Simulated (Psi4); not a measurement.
# PBE/def2-TZVP (density fitting, core potential, sweep point 3) run of SbBr3 (SMILES [Br][Sb]([Br])[Br])

What is the vertical singlet–triplet gap of SbBr3 at PBE/def2-TZVP (density fitting, core potential, sweep point 3)? 

The calculation is run with Psi4 1.11.

4 further runs of the same task are left out: 4 set aside as unsound or not needed.

### Step 1. Starting point

SbBr3 has 4 atoms, charge 0, and is taken as a singlet. SMILES: `[Br][Sb]([Br])[Br]`. The coordinates come from a PBE0-D4/def2-TZVP relaxation.

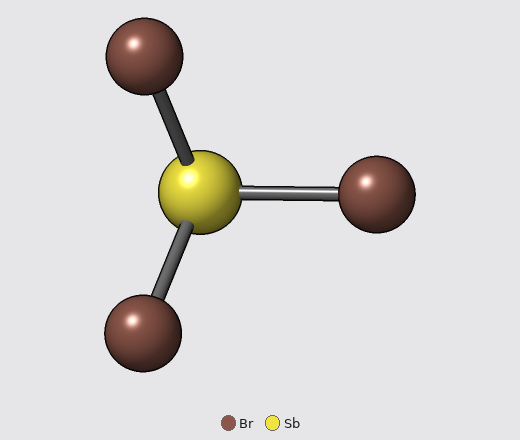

Viewed from a chosen angle; bromine brown, antimony yellow.

### Step 2. A single-point energy at PBE/def2-TZVP (density fitting, core potential, sweep point 3)

Input file calc.inp:

```
memory 1.6 GB

molecule mol {
  0 1
  Br     1.70655497     1.10970387     3.63657006
  Sb    -1.60169407    -0.25692716     0.56009593
  Br     0.73270351    -3.84806820    -1.42264252
  Br    -0.83754552     2.99527260    -2.77402346
  units bohr
  symmetry c1
}

set {
  basis                def2-TZVP
  reference            rks
  puream               true
  scf_type             df
  dft_radial_points    35
  dft_spherical_points 110
}

e_tot = energy("pbe")
```

Started as:

```
$ psi4 -i calc.inp -o calc.out -n 1
```

calc.out:

```text
[...]
    !!!  WARNING: ECP capability is in beta. Please check occupations closely.  !!!
[...]
  Running in c1 symmetry.
[...]
  Nuclear repulsion = 1025.650285949070394
[...]
  Multiplicity = 1
[...]
  Nalpha       = 64
  Nbeta        = 64
[...]
    Number of basis functions: 194
[...]
   @DF-RKS iter   1: -7960.33670556187008   -4.03585e+00   1.45966e-02 ADIIS/DIIS
[...]
   @DF-RKS iter  10: -7961.73757129447040   -2.10839e-08   5.75559e-07 DIIS
[...]
    Orbital Energies [Eh]
    ---------------------
    Doubly Occupied:
       1A   -481.032006     2A   -481.031981     3A   -481.031612
       4A    -61.823230     5A    -61.823207     6A    -61.822873
       7A    -55.737121     8A    -55.737098     9A    -55.736783
      10A    -55.734438    11A    -55.734412    12A    -55.734381
      13A    -55.734360    14A    -55.734047    15A    -55.734013
      16A     -8.421011    17A     -8.420998    18A     -8.420854
      19A     -6.296004    20A     -6.295801    21A     -6.295799
      22A     -6.287729    23A     -6.287696    24A     -6.287507
      25A     -6.287499    26A     -6.287323    27A     -6.287217
      28A     -5.578256    29A     -3.846498    30A     -3.846338
      31A     -3.843271    32A     -2.498117    33A     -2.497495
      34A     -2.497472    35A     -2.495477    36A     -2.495428
[...]
  @DF-RKS Final Energy: -7961.73757129447040
   => Energetics <=
    Nuclear Repulsion Energy =           1025.6502859490703941
    One-Electron Energy =              -13214.0933398517827300
    Two-Electron Energy =                4518.9321946946192838
    DFT Exchange-Correlation Energy =    -292.2267120863770629
    Empirical Dispersion Energy =           0.0000000000000000
    VV10 Nonlocal Energy =                  0.0000000000000000
    Total Energy =                      -7961.7375712944703992
[...]
 Multipole Moments:
 ------------------------------------------------------------------------------------
     Multipole            Electronic (a.u.)      Nuclear  (a.u.)        Total (a.u.)
 ------------------------------------------------------------------------------------
 L = 1.  Multiply by 2.5417464519 to convert [e a0] to [Debye]
 Dipole X            :        -44.0492559           43.2873289           -0.7619270
 Dipole Y            :         -7.0656525            6.9435565           -0.1220960
 Dipole Z            :         15.4044832          -15.1370887            0.2673945
 Magnitude           :                                                    0.8166639
[...]
```

Run time: 6.9 s. Hardware: 1 thread of Intel Xeon Platinum 8488C (Sapphire Rapids), shared host; peak memory 0.62 GiB.

### Step 3. The triplet at the same level

Input file br3sb.dat:

```
memory 1.6 GB

molecule mol {
  0 3
  Br     1.70655497     1.10970387     3.63657006
  Sb    -1.60169407    -0.25692716     0.56009593
  Br     0.73270351    -3.84806820    -1.42264252
  Br    -0.83754552     2.99527260    -2.77402346
  units bohr
  symmetry c1
}

set {
  basis def2-TZVP
  reference uks
  puream true
  scf_type df
  dft_radial_points 35
  dft_spherical_points 110
  maxiter 100
}

E = energy("pbe")
```

Started as:

```
$ psi4 -n 1 br3sb.dat br3sb.out
```

br3sb.out:

```text
[...]
    !!!  WARNING: ECP capability is in beta. Please check occupations closely.  !!!
[...]
  Running in c1 symmetry.
[...]
  Nuclear repulsion = 1025.650285949070394
[...]
  Multiplicity = 3
[...]
  Nalpha       = 65
  Nbeta        = 63
[...]
    Number of basis functions: 194
[...]
   @DF-UKS iter   1: -7960.08115695790821   -3.78030e+00   1.46541e-02 ADIIS/DIIS
[...]
   @DF-UKS iter  31: -7961.59103895288536   -5.54855e-08   8.11516e-07 DIIS
[...]
   @S^2 Observed:                2.003822770E+00
[...]
    Orbital Energies [Eh]
    ---------------------
    Alpha Occupied:
       1A   -481.044685     2A   -481.044185     3A   -481.040169
       4A    -61.835503     5A    -61.835043     6A    -61.831269
       7A    -55.750017     8A    -55.749564     9A    -55.746982
      10A    -55.746514    11A    -55.746251    12A    -55.745770
      13A    -55.745651    14A    -55.742807    15A    -55.742192
      16A     -8.433425    17A     -8.433162    18A     -8.429630
      19A     -6.309432    20A     -6.309425    21A     -6.304984
      22A     -6.300559    23A     -6.300188    24A     -6.298432
      25A     -6.298003    26A     -6.296960    27A     -6.295265
      28A     -5.566838    29A     -3.837435    30A     -3.836960
      31A     -3.827878    32A     -2.511355    33A     -2.511127
      34A     -2.508891    35A     -2.508520    36A     -2.507362
[...]
  @DF-UKS Final Energy: -7961.59103895288536
   => Energetics <=
    Nuclear Repulsion Energy =           1025.6502859490703941
    One-Electron Energy =              -13213.1680472839943832
    Two-Electron Energy =                4518.1395557066753099
    DFT Exchange-Correlation Energy =    -292.2128333246368470
    Empirical Dispersion Energy =           0.0000000000000000
    VV10 Nonlocal Energy =                  0.0000000000000000
    Total Energy =                      -7961.5910389528853557
[...]
 Multipole Moments:
 ------------------------------------------------------------------------------------
     Multipole            Electronic (a.u.)      Nuclear  (a.u.)        Total (a.u.)
 ------------------------------------------------------------------------------------
 L = 1.  Multiply by 2.5417464519 to convert [e a0] to [Debye]
 Dipole X            :        -43.6930169           43.2873289           -0.4056879
 Dipole Y            :         -7.0097219            6.9435565           -0.0661654
 Dipole Z            :         15.2780672          -15.1370887            0.1409785
 Magnitude           :                                                    0.4345520
[...]
```

Wall time 14 s (1 thread of Intel Xeon Platinum 8488C (Sapphire Rapids), shared host); peak memory 0.62 GiB.

### Step 4. What came out

At PBE/def2-TZVP (density fitting, core potential, sweep point 3):

| quantity | value |
| --- | --- |
| singlet: total energy | -7961.73757 Eh |
| singlet: dipole moment | 2.08 D |
| singlet: HOMO energy | -7.06 eV |
| singlet: LUMO energy | -2.89 eV |
| singlet: HOMO–LUMO gap | 4.17 eV |
| triplet: total energy | -7961.59104 Eh |
| triplet: dipole moment | 1.10 D |
| triplet: HOMO energy (highest over α and β) | -3.11 eV |
| triplet: ⟨S²⟩ | 2.004 |
| vertical energy of the triplet above the singlet | 3.987 eV |

At this shape the triplet lies 3.99 eV (92 kcal/mol) above the singlet.
